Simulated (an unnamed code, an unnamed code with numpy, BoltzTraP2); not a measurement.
Below: the electron mobility against temperature of LiCuH2 (invented, CuAu-ordered zincblende type), space group P-4m2.

Computed with the unnamed code with numpy post-processing: DFT LDA, scalar-relativistic, plane waves, PAW. Settings: masses from DFT LDA, scalar-relativistic, plane waves, PAW, coupling from DFT LDA, scalar-relativistic, plane waves, PAW, ε∞ 8.394, ε static 10.03, LO energy 125 meV, effective (Hellwarth-Biaggio B), longitudinal modulus 112.8 GPa, potential reference deepest semicore band, electron DOS mass 0.549 m_e, one valley and band, electron conductivity mass 0.364 m_e, electron valleys or bands 2, hole DOS mass 0.892 m_e, one valley and band, hole conductivity mass 0.796 m_e, hole valleys or bands 4, hole deformation potential 1.93 eV (0.5 at least). The relaxation-time mobilities include in-scattering, computed again from the inputs after a first pass without it. The continuum model cannot tell whether a carrier traps itself on a few atoms, as holes do in many halides and oxides. Two models stand side by side: the polaron model dresses the carrier and counts polar modes alone, while the relaxation-time model keeps the bare mass and adds acoustic and impurity scattering, so their mobilities need not agree. Hellwarth's formula also reads low where kT is well under the phonon energy, by about 3kT/2ħω.

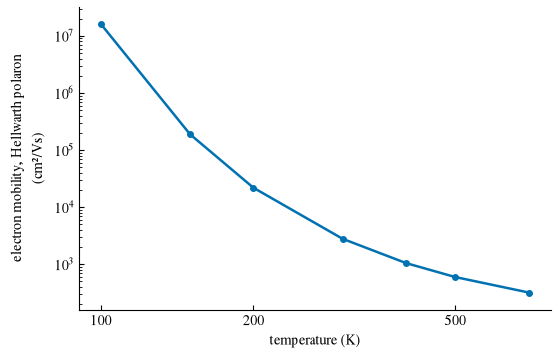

Electron mobility, Hellwarth polaron, plotted against temperature.

Q: What are the main numbers here, and why do they look so?

More phonons scatter more, so the phonon-limited mobility falls as the temperature rises. The electron mobility, Hellwarth polaron is 2790 cm²/Vs at 300 K.

Models at n = N_ionised = 1e16 cm^-3; no intervalley or optical deformation scattering. The electron mobility, Hellwarth polaron by temperature:

```csv
temperature (K),"electron mobility, Hellwarth polaron (cm²/Vs)"
100,1.6e7
150,1.9e5
200,21900
300,2790
400,1050
500,598
700,319
```

Wall times in the study that this comes from, which may hold more runs than are used here (LDA, LiCuH2, 4 atoms), all on 2 threads of Arm Neoverse V2, shared host:

| program | run | k-mesh | cutoff | dense mesh | runs | wall time |
| --- | --- | --- | --- | --- | --- | --- |
| unnamed code | SCF | 6×6×4 | 420 eV | – | 1 | 0.91 s |
| unnamed code | cell relaxation | 6×6×6 | 420 eV | – | 1 | 6.8 s |
| unnamed code | cell relaxation | 12×12×10 | 420 eV | – | 2 | 16 s each |
| unnamed code | SCF, dense-mesh levels and bands, from a saved state | 12×12×10 | 420 eV | 18×18×12 | 1 | 13 s |
| unnamed code | SCF and states at listed k-points, from a saved state | 12×12×10 | 420 eV | – | 3 | 5.5 to 8.1 s each |
| BoltzTraP2 | BoltzTraP2 interpolation and integration | – | – | 18×18×12 | 1 | 6.6 s |
| unnamed code | relaxation of atoms and states at listed k-points | 10×10×8 | 420 eV | – | 6 | 8.3 to 15 s each |
| unnamed code | SCF | 10×10×8 | 420 eV | – | 3 | 3 to 4.5 s each |
| unnamed code | DFPT phonons | 12×12×10 | 420 eV | – | 1 | 2.8 min |

[Launcher and loader lines and one remark on files are left out of these logs.]

[Logs are printed without paths, hosts, clocks, repeated set-up lines and the standing remarks that a program may print on its own settings, such as how far it seeks lower states.]

[Hosts, paths, dates, database ids (printed as entryN), source tags and the programs' standing remarks are cut or masked in the printed files.]
